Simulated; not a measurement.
# Random alloy of the hcp Ru-Mo line, x = 0.125 (64 atoms): relaxation and levels of theory

Which bonds does the relaxation leave, and how do forces and pressure change with k-mesh and functional?

Calculated with an electronic-structure code: Kohn-Sham DFT, PBE, PAW (set soft_2), plane waves; cutoff 420 eV, k-mesh 2×2×2, fermi-dirac smearing of 0.1 eV.

**The cell**

The cell holds 64 atoms: 56 Ru and 8 Mo. Cell: a = 10.898 Å, b = 10.897 Å, c = 8.640 Å, α = 90.0°, β = 90.0°, γ = 120.0°. It derives from Ru (hcp Ru-Mo) and Mo, repeated 4×4×2. Hcp Ru-Mo: 64 atoms, 8 of 64 Ru sites given to Mo at random, cell and internal coordinates interpolated linearly between the end members (Vegard's rule); not relaxed, displaced by a Gaussian of 0.02 Å. Lattice constants are starting values near those of PBE.

Cell and atoms were relaxed with PBE. The walk converged after 5 steps by the program's count, with a largest force component of 0.00756 eV/Å; it began at an r.m.s. force component of 0.34 eV/Å. The edges went from 10.898, 10.897, 8.640 to 10.962, 10.960, 8.626 Å, and the volume from 13.884 to 14.024 Å³ an atom (+1.0 %).

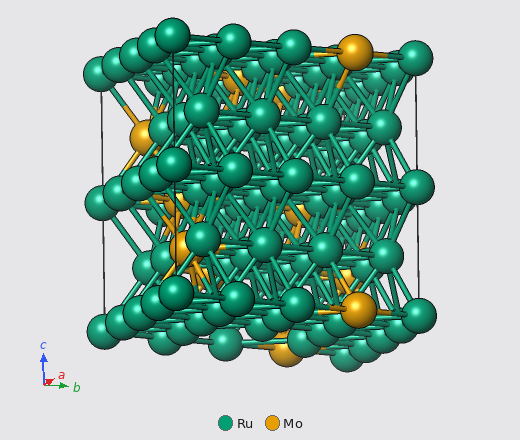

The relaxed cell. Some periodic images of atoms are drawn too.

The input of the reference single point:

```yaml
crystal:
  lattice:
    - [10.96217, -0.00015, -0.00052]
    - [-5.48121, 9.49151, 0.00011]
    - [-0.00041, -0.00014, 8.62642]
  atoms:
    - { symbol: Ru, position: [0.99914, 0.99978, 0.00109] }
    - { symbol: Ru, position: [0.08323, 0.16628, 0.24972] }
    - { symbol: Ru, position: [0.99914, 0.99866, 0.50015] }
    - { symbol: Mo, position: [0.08232, 0.16588, 0.75499] }
    [... 58 atom lines left out ...]
    - { symbol: Ru, position: [0.75021, 0.75076, 0.49975] }
    - { symbol: Ru, position: [0.83211, 0.91566, 0.75005] }
kpoints:
  mp_grid: { grid: [2, 2, 2] }
hamiltonian:
  xc: pbe
scf:
  occupations: { method: fermi_dirac, width: 0.1 }
output:
  forces: true
  stress: true
  populations: true
  dos:
    method: { smearing: { sigma: 0.08 } }
    de: 0.05
    projected: { site_lists: { Mo: [Mo], Ru: [Ru] } }
  eigenvalues: true
  write_density: true
  write_potential: true
  volumetric_format: npy
```

**Bonds after relaxation**

Neighbours by pair of elements; one cutoff, the widest of the pairs' first minima of g(r), serves all pairs of this metal:

```tsv
pair A-B	cutoff (Å)	bonds	mean length (Å)	spread (Å)	shortest (Å)	B about A	A about B
Ru-Ru	3.18	292	2.71	0.035	2.65	10.4	10.4
Ru-Mo	3.18	88	2.71	0.045	2.63	1.57	11
Mo-Mo	3.18	4	2.77	0.024	2.74	1	1
```

How many atoms have how many bonded neighbours:

```tsv
element	mean	12
Mo	12	8
Ru	12	56
```

**Levels of theory**

Single points at the relaxed geometry:

| functional | k-mesh | pressure (GPa) | r.m.s. force component (eV/Å) | SCF cycles | time |
| --- | --- | --- | --- | --- | --- |
| PBE | 2×2×2 | -0.01 | 0.002 | 8 | 7.4 s |
| PBE | 3×3×3 | -0.02 | 0.042 | 8 | 12 s |
| r2SCAN | 2×2×2 | -6.01 | 0.031 | 14 | 12 s |
| PBEsol | 2×2×2 | -10.13 | 0.017 | 8 | 7.7 s |

Cutoffs: 420 eV for PBE and PBEsol; 500 eV for r2SCAN.

**Findings**

Every run has partly filled levels at the Fermi energy, as in a metal. Against the reference the pressure changes with r2SCAN by -6.0 GPa and PBEsol by -10.1 GPa; a negative change means a smaller volume than PBE would take. The denser mesh moves the energy by -0.0 meV/atom and the pressure by -0.01 GPa. On it the r.m.s. force component is 0.042 eV/Å against 0.002, so the geometry is at rest on the reference mesh alone.

Limits: All single points share the geometry relaxed with PBE. One random arrangement of the atoms on their sites.

Measured cost of this study's runs, whether or not they are used above (MoRu7, 64 atoms), all on 1 × NVIDIA H100 80GB HBM3 with 5 threads of AMD EPYC 7R13 (Zen 3), shared host:

| run | level | k-mesh | cutoff | wall time |
| --- | --- | --- | --- | --- |
| SCF | PBE | 2×2×2 | 420 eV | 6 s |
| cell relaxation | PBE | 2×2×2 | 420 eV | 21 s |
| SCF and DOS | PBE | 2×2×2 | 420 eV | 7.4 s |
| SCF and DOS | PBE | 3×3×3 | 420 eV | 12 s |
| SCF and DOS | r2SCAN | 2×2×2 | 500 eV | 12 s |
| SCF and DOS | PBEsol | 2×2×2 | 420 eV | 7.7 s |

[Logs are printed without paths, hosts, clocks, repeated set-up lines and the standing remarks that a program may print on its own settings, such as how far it seeks lower states.]

[Hosts, paths, dates, database ids (printed as entryN), source tags and the programs' standing remarks are cut or masked in the printed files.]
